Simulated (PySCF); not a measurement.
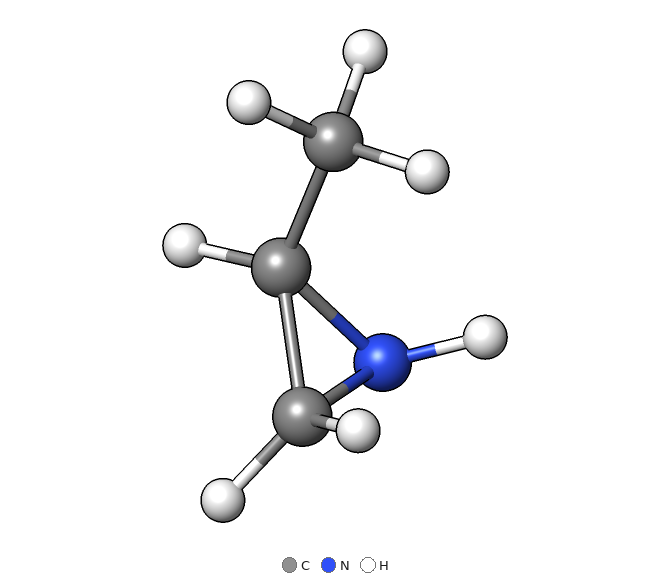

Figure drawn from computed geometries.

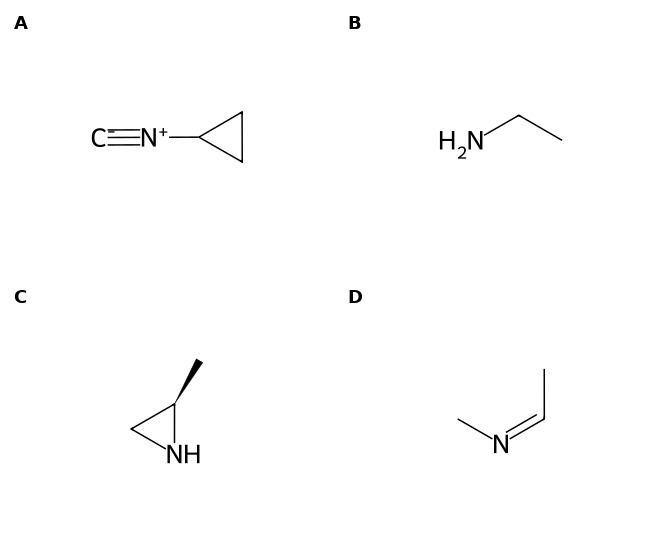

> Which structural formula matches the 3D model?

C, `C[C@@H]1CN1`.

Time and hardware: 4 timed runs behind this (inputs of 10 to 11 atoms) took 6.2 to 29 s of wall time each, on one thread (processor not recorded).
